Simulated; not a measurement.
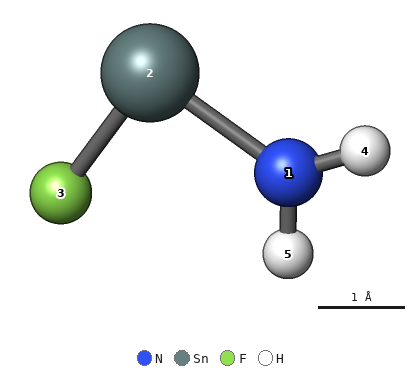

**Figure 1.** The structure as given in the input (ball-and-stick view, seen at a tilt; atoms are numbered from 1 in the order of the input). Sticks mark near contacts. Bond lengths as drawn: F–Sn 1.95 Å, H–N 1.01 Å and N–Sn 2.00 Å.

## Geometry relaxation, with input and output: SnNH2F (charge +1)

System: SnNH2F, charge +1, multiplicity 2.
Method: PBE0/def2-SVP, UKS, core potentials def2-SVP.

The geometry comes from this level: PBE0-D4/def2-TZVP. Figures and captions count atoms from 1; the log counts them from 0 in places.

### The program's output
```
The last accepted step is kept in runs//last_step.txt (removed where the run ends without a failure and the disk answers)
Functional definition: PBE0
  name "PBE0"
  parameter a = 0.25
  parameter kappa = 0.804
  parameter beta = 0.06672455060314922
  exchange = (1 - a)*pbe_x(kappa = kappa, mu = beta*pi^2/3) + a*exact_x
  correlation = pbe_c(beta = beta)
786 factors; integrals over basis functions are off by at most 2.7e-4 eV
mean field evaluation 1: about -10032.4820 eV, gradient 7.3e1 eV
mean field evaluation 2: about -9907.6204 eV, gradient 1.7e2 eV
mean field evaluation 4: about -10051.4629 eV, gradient 2.9e1 eV
mean field evaluation 8: about -10054.7552 eV, gradient 2.4e-1 eV
mean field evaluation 16: about -10054.7560 eV, gradient 3.4e-3 eV
mean field evaluation 32: about -10054.9923 eV, gradient 1.8e-5 eV
mean field -10054.99226329 eV, -369.5141501575 hartree, gradient 7.8e-6 eV, S^2 0.768027; 2 other end points of the search recorded, 0 dependent functions left out
the calculation of the forces begins
reference -10054.99228613 eV, -369.5141509967 hartree; 20, 19 occupied and 44, 45 virtual orbitals, 786 factors
relax step   1: F+E_penalty+E_count = -10054.99226329 eV  Δ(F+E_penalty+E_count) = +0.000e0 eV  max|allowed force component| = 4.013e0 eV/Å  Δτ_max = 0.0000 Å  (155 SCF iters, accepted)
these checks for a lower state are left out or cut short: starts, cluster_reference, orbital_swaps, neighbouring_geometries, increment
786 factors; integrals over basis functions are off by at most 3.8e-4 eV
mean field -10055.59783436 eV, -369.5364044837 hartree, gradient 1.1e-5 eV, S^2 0.758247; 1 other end points of the search recorded, 0 dependent functions left out
the calculation of the forces begins
reference -10055.59785720 eV, -369.5364053230 hartree; 20, 19 occupied and 44, 45 virtual orbitals, 786 factors
relax step   2: F+E_penalty+E_count = -10055.59783436 eV  Δ(F+E_penalty+E_count) = -6.056e-1 eV  max|allowed force component| = 1.928e0 eV/Å  Δτ_max = 0.1948 Å  (53 SCF iters, accepted)
these checks for a lower state are left out or cut short: starts, cluster_reference, orbital_swaps, neighbouring_geometries, increment
786 factors; integrals over basis functions are off by at most 3.7e-4 eV
mean field evaluation 64: about -10055.7685 eV, gradient 5.9e-2 eV
mean field -10055.76854407 eV, -369.5426779500 hartree, gradient 8.1e-6 eV, S^2 0.754982; 0 other end points of the search recorded, 0 dependent functions left out
the calculation of the forces begins
reference -10055.76856711 eV, -369.5426787966 hartree; 20, 19 occupied and 44, 45 virtual orbitals, 786 factors
relax step   3: F+E_penalty+E_count = -10055.76854407 eV  Δ(F+E_penalty+E_count) = -1.707e-1 eV  max|allowed force component| = 1.558e0 eV/Å  Δτ_max = 0.1210 Å  (40 SCF iters, accepted)
these checks for a lower state are left out or cut short: starts, cluster_reference, orbital_swaps, neighbouring_geometries, increment
786 factors; integrals over basis functions are off by at most 3.9e-4 eV
mean field -10055.77482359 eV, -369.5429087179 hartree, gradient 5.5e-5 eV, S^2 0.754931; 0 other end points of the search recorded, 0 dependent functions left out
the calculation of the forces begins
reference -10055.77484658 eV, -369.5429095628 hartree; 20, 19 occupied and 44, 45 virtual orbitals, 786 factors
relax step   4: F+E_penalty+E_count = -10055.77482359 eV  Δ(F+E_penalty+E_count) = -6.280e-3 eV  max|allowed force component| = 1.686e0 eV/Å  Δτ_max = 0.1496 Å  (36 SCF iters, accepted)
these checks for a lower state are left out or cut short: starts, cluster_reference, orbital_swaps, neighbouring_geometries, increment
786 factors; integrals over basis functions are off by at most 2.8e-4 eV
mean field -10055.81320486 eV, -369.5443192037 hartree, gradient 8.4e-6 eV, S^2 0.755020; 0 other end points of the search recorded, 0 dependent functions left out
the calculation of the forces begins
reference -10055.81322812 eV, -369.5443200585 hartree; 20, 19 occupied and 44, 45 virtual orbitals, 786 factors
relax step   5: F+E_penalty+E_count = -10055.81320486 eV  Δ(F+E_penalty+E_count) = -3.838e-2 eV  max|allowed force component| = 1.327e0 eV/Å  Δτ_max = 0.0960 Å  (36 SCF iters, accepted)
these checks for a lower state are left out or cut short: starts, cluster_reference, orbital_swaps, neighbouring_geometries, increment
786 factors; integrals over basis functions are off by at most 3.0e-4 eV
mean field -10055.85430472 eV, -369.5458295957 hartree, gradient 1.9e-5 eV, S^2 0.754781; 0 other end points of the search recorded, 0 dependent functions left out
the calculation of the forces begins
reference -10055.85432789 eV, -369.5458304469 hartree; 20, 19 occupied and 44, 45 virtual orbitals, 786 factors
relax step   6: F+E_penalty+E_count = -10055.85430472 eV  Δ(F+E_penalty+E_count) = -4.110e-2 eV  max|allowed force component| = 1.617e-1 eV/Å  Δτ_max = 0.0754 Å  (36 SCF iters, accepted)
these checks for a lower state are left out or cut short: starts, cluster_reference, orbital_swaps, neighbouring_geometries, increment
786 factors; integrals over basis functions are off by at most 3.1e-4 eV
mean field evaluation 96: about -10055.8562 eV, gradient 2.2e-5 eV
mean field -10055.85616706 eV, -369.5458980353 hartree, gradient 2.2e-5 eV, S^2 0.754797; 0 other end points of the search recorded, 0 dependent functions left out
the calculation of the forces begins
reference -10055.85619022 eV, -369.5458988863 hartree; 20, 19 occupied and 44, 45 virtual orbitals, 786 factors
relax step   7: F+E_penalty+E_count = -10055.85616706 eV  Δ(F+E_penalty+E_count) = -1.862e-3 eV  max|allowed force component| = 9.519e-2 eV/Å  Δτ_max = 0.0210 Å  (36 SCF iters, accepted)
these checks for a lower state are left out or cut short: starts, cluster_reference, orbital_swaps, neighbouring_geometries, increment
786 factors; integrals over basis functions are off by at most 3.0e-4 eV
mean field -10055.85818355 eV, -369.5459721401 hartree, gradient 2.5e-5 eV, S^2 0.754817; 0 other end points of the search recorded, 0 dependent functions left out
the calculation of the forces begins
reference -10055.85820672 eV, -369.5459729916 hartree; 20, 19 occupied and 44, 45 virtual orbitals, 786 factors
relax step   8: F+E_penalty+E_count = -10055.85818355 eV  Δ(F+E_penalty+E_count) = -2.016e-3 eV  max|allowed force component| = 6.952e-2 eV/Å  Δτ_max = 0.0233 Å  (36 SCF iters, accepted)
these checks for a lower state are left out or cut short: starts, cluster_reference, orbital_swaps, neighbouring_geometries, increment
786 factors; integrals over basis functions are off by at most 3.0e-4 eV
mean field -10055.85954050 eV, -369.5460220069 hartree, gradient 2.2e-5 eV, S^2 0.754830; 0 other end points of the search recorded, 0 dependent functions left out
the calculation of the forces begins
reference -10055.85956368 eV, -369.5460228590 hartree; 20, 19 occupied and 44, 45 virtual orbitals, 786 factors
relax step   9: F+E_penalty+E_count = -10055.85954050 eV  Δ(F+E_penalty+E_count) = -1.357e-3 eV  max|allowed force component| = 2.017e-2 eV/Å  Δτ_max = 0.0341 Å  (35 SCF iters, accepted)
these checks for a lower state are left out or cut short: starts, cluster_reference, orbital_swaps, neighbouring_geometries, increment
786 factors; integrals over basis functions are off by at most 3.1e-4 eV
mean field -10055.85989474 eV, -369.5460350252 hartree, gradient 2.1e-5 eV, S^2 0.754831; 0 other end points of the search recorded, 0 dependent functions left out
the calculation of the forces begins
reference -10055.85991793 eV, -369.5460358773 hartree; 20, 19 occupied and 44, 45 virtual orbitals, 786 factors
relax step  10: F+E_penalty+E_count = -10055.85989474 eV  Δ(F+E_penalty+E_count) = -3.542e-4 eV  max|allowed force component| = 4.191e-3 eV/Å  Δτ_max = 0.0215 Å  (36 SCF iters, accepted)
786 factors; integrals over basis functions are off by at most 3.1e-4 eV
mean field evaluation 128: about -10055.8595 eV, gradient 2.8e-1 eV
```

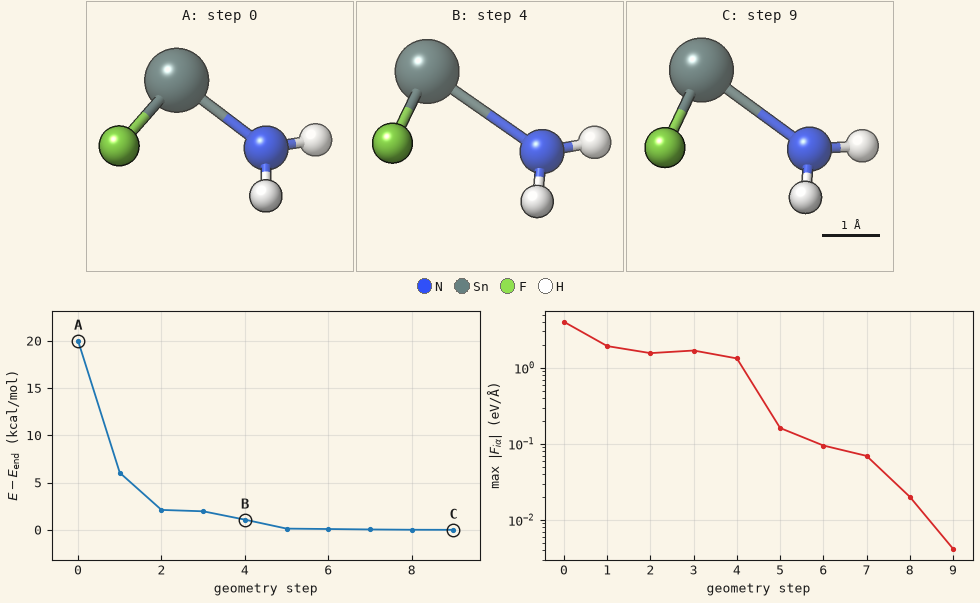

**Figure 2.** Frames of the relaxation (ball-and-stick view, seen at a tilt) above the curves, on which the letters mark them (the first geometry is step 0 here and step 1 in the log).

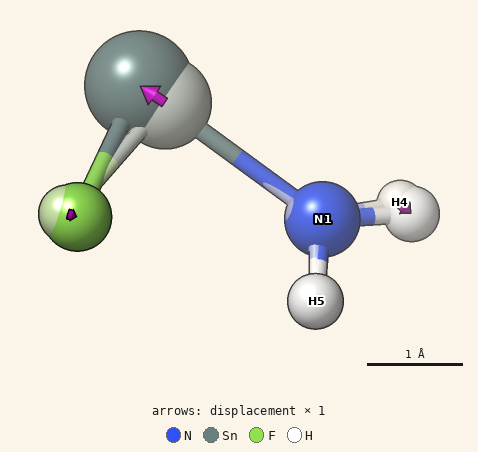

**Figure 3.** Start (faint) and end (solid) with the displacements as pink arrows, at true length (ball-and-stick view, seen at a tilt). The two geometries are laid on each other by the best rigid fit. After 9 geometry steps the energy has fallen by 20.0 kcal/mol. Largest force component: 4 eV/Å at the start, 0.0042 eV/Å at the end. The largest move after the best rigid fit is that of Sn2, 0.33 Å. By element the largest moves are Sn 0.33 Å, H 0.16 Å, F 0.11 Å, N 0.06 Å. Among the contacts that change: N1–Sn2 2.003 → 2.389 Å, Sn2–F3 1.951 → 1.928 Å, N1–H4 1.008 → 1.031 Å. Among the angles that change: N1–Sn2–F3 92.0° → 80.3°, Sn2–N1–H4 126.2° → 133.6°, Sn2–N1–H5 121.8° → 116.8°. (Atoms are counted from 1 in the order of the input.)

```
mean field -10055.85989474 eV, -369.5460350252 hartree, gradient 2.1e-5 eV, S^2 0.754831; 1 other end points of the search recorded, 0 dependent functions left out
the calculation of the forces begins
reference -10055.85991793 eV, -369.5460358773 hartree; 20, 19 occupied and 44, 45 virtual orbitals, 786 factors
Total energy: -10055.85991793 eV, -369.5460358773 hartree
Atom 0 at    -0.329748     0.535734    -0.436353 Å, force     0.000607     0.000043     0.000905 eV/Å
Atom 1 at     0.428195    -0.165381     1.718411 Å, force     0.000158     0.001521    -0.000718 eV/Å
Atom 2 at     0.927411    -1.710787     0.679623 Å, force    -0.001988     0.000247    -0.002391 eV/Å
Atom 3 at    -0.775240     1.396652    -0.787549 Å, force     0.000063    -0.004191    -0.000813 eV/Å
Atom 4 at    -0.200718    -0.129918    -1.215632 Å, force     0.001159     0.002380     0.003016 eV/Å
Dipole moment:    -0.455889     0.826366    -0.380793 e Å
```

### Trajectory as extended XYZ (Å, eV, eV/Å), 10 frames, from step=1 to step=10
```
5
Properties=species:S:1:pos:R:3:forces:R:3 step=1 energy=-10054.99226
N    -0.3029    0.4955   -0.3933    0.1671   1.0340  -2.7864
Sn    0.3389   -0.0537    1.4232    1.1704  -1.5787   4.0134
F     0.9669   -1.7759    0.7543   -0.1556   0.6026  -0.1149
H    -0.7468    1.3693   -0.6291   -0.7313   0.7444  -0.2950
H    -0.2062   -0.1089   -1.1966   -0.4505  -0.8024  -0.8171
5
Properties=species:S:1:pos:R:3:forces:R:3 step=2 energy=-10055.59783
N    -0.1394    0.5729   -0.4654   -1.4608   0.1302  -1.9275
Sn    0.3371   -0.1074    1.5670    0.5460  -0.7347   1.0977
F     0.9635   -1.7477    0.7355   -0.1597   0.3888   0.1039
H    -0.8176    1.3593   -0.6504    0.7118  -0.4791   0.0304
H    -0.2937   -0.1508   -1.2281    0.3627   0.6947   0.6955
5
Properties=species:S:1:pos:R:3:forces:R:3 step=3 energy=-10055.76854
N    -0.2472    0.5256   -0.4480   -1.1811   0.7921  -1.5577
Sn    0.3618   -0.1601    1.6634    0.3101  -0.3634   0.4511
F     1.0116   -1.7385    0.7513   -0.1100   0.2115   0.0615
H    -0.7530    1.4201   -0.7328    0.7114  -0.9419   0.4082
H    -0.3234   -0.1208   -1.2755    0.2696   0.3017   0.6368
5
Properties=species:S:1:pos:R:3:forces:R:3 step=4 energy=-10055.77482
N    -0.3889    0.4839   -0.4243   -0.3788   1.4659  -1.6857
Sn    0.3886   -0.1829    1.7010    0.0777  -0.1644   0.2070
F     1.0382   -1.7370    0.7599   -0.0632   0.1148  -0.0088
H    -0.6844    1.4608   -0.7834    0.3930  -1.5075   0.7910
H    -0.3037   -0.0985   -1.2948   -0.0286   0.0912   0.6965
5
Properties=species:S:1:pos:R:3:forces:R:3 step=5 energy=-10055.81321
N    -0.3604    0.5462   -0.4915    0.4031  -0.4724   1.3269
Sn    0.3912   -0.2245    1.7657   -0.1605   0.2286  -0.3697
F     1.0313   -1.7115    0.7325    0.0178  -0.0787  -0.0596
H    -0.6967    1.4525   -0.8004   -0.2325   0.4849  -0.4024
H    -0.3155   -0.1363   -1.2478   -0.0279  -0.1624  -0.4952
5
Properties=species:S:1:pos:R:3:forces:R:3 step=6 energy=-10055.85431
N    -0.3486    0.5251   -0.4449    0.0124   0.0197  -0.0713
Sn    0.3914   -0.1826    1.7030    0.0205   0.0132   0.1617
F     1.0023   -1.7241    0.7256   -0.0176  -0.0032  -0.0696
H    -0.7160    1.4274   -0.7787   -0.0389   0.0654   0.0152
H    -0.2791   -0.1194   -1.2465    0.0236  -0.0951  -0.0360
5
Properties=species:S:1:pos:R:3:forces:R:3 step=7 energy=-10055.85617
N    -0.3407    0.5189   -0.4471   -0.0119   0.0651  -0.0143
Sn    0.3988   -0.1759    1.7125    0.0092   0.0019   0.0638
F     0.9849   -1.7157    0.7171   -0.0008  -0.0229  -0.0357
H    -0.7249    1.4183   -0.7701   -0.0317   0.0512  -0.0044
H    -0.2683   -0.1192   -1.2540    0.0352  -0.0952  -0.0094
5
Properties=species:S:1:pos:R:3:forces:R:3 step=8 energy=-10055.85818
N    -0.3349    0.5263   -0.4451   -0.0117   0.0348   0.0391
Sn    0.4073   -0.1751    1.7190    0.0030   0.0031   0.0004
F     0.9682   -1.7127    0.7034   -0.0039  -0.0094  -0.0148
H    -0.7406    1.4125   -0.7784   -0.0201   0.0410  -0.0073
H    -0.2502   -0.1248   -1.2405    0.0327  -0.0695  -0.0174
5
Properties=species:S:1:pos:R:3:forces:R:3 step=9 energy=-10055.85954
N    -0.3328    0.5330   -0.4400    0.0024   0.0044   0.0181
Sn    0.4207   -0.1698    1.7195    0.0025  -0.0075  -0.0161
F     0.9441   -1.7132    0.6897   -0.0090   0.0127   0.0003
H    -0.7623    1.4040   -0.7854   -0.0078   0.0106  -0.0012
H    -0.2198   -0.1277   -1.2253    0.0119  -0.0202  -0.0012
5
Properties=species:S:1:pos:R:3:forces:R:3 step=10 energy=-10055.85989
N    -0.3297    0.5357   -0.4364    0.0006   0.0000   0.0009
Sn    0.4282   -0.1654    1.7184    0.0002   0.0015  -0.0007
F     0.9274   -1.7108    0.6796   -0.0020   0.0002  -0.0024
H    -0.7752    1.3967   -0.7875    0.0001  -0.0042  -0.0008
H    -0.2007   -0.1299   -1.2156    0.0012   0.0024   0.0030
```

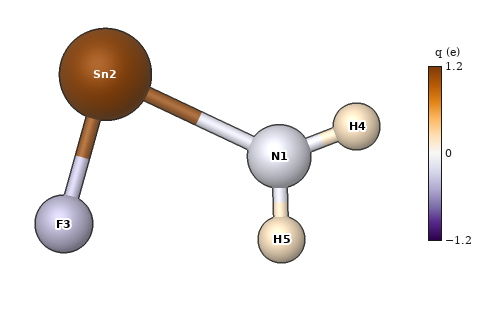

**Figure 4.** Mulliken charges, as the colour of each atom (ball-and-stick view, seen on its broad side; atoms are numbered from 1 in the order of the input). By element: N −0.18, Sn +1.14, F −0.40 and H +0.22 e.

This output came from the following input.

### Input
```yaml
crystal:
  periodic: [false, false, false]
  atoms:
    - {symbol: N, position_ang: [-0.302900, 0.495500, -0.393300]}
    - {symbol: Sn, position_ang: [0.338900, -0.053700, 1.423200]}
    - {symbol: F, position_ang: [0.966900, -1.775900, 0.754300]}
    - {symbol: H, position_ang: [-0.746800, 1.369300, -0.629100]}
    - {symbol: H, position_ang: [-0.206200, -0.108900, -1.196600]}
basis:
  gaussian:
    orbitals: def2-SVP
relax: {}
total_charge: 1
hamiltonian:
  xc: pbe0
magnetization:
  spin_polarized: true
  initial_magnetization: 1
```

Command:
```bash
dft run run.yaml --threads 1 --pin off --max-ram 3480MiB --events-out events.jsonl --progress --plain --runs-dir runs
```

### Results in brief

```json
{"quantity": "outcome", "value": "converged"}
{"quantity": "total energy", "value": "−369.546036 hartree"}
{"quantity": "basis functions", "value": "64"}
{"quantity": "largest force", "value": "0.004 eV/Å"}
{"quantity": "⟨S²⟩", "value": "0.755"}
{"quantity": "SCF solution under orbital rotations", "value": "stable"}
{"quantity": "hardware", "value": "1 thread of Arm Neoverse V2, 24 GiB of memory available, shared host"}
{"quantity": "wall time", "value": "42 s"}
{"quantity": "peak memory", "value": "0.17 GiB"}
```
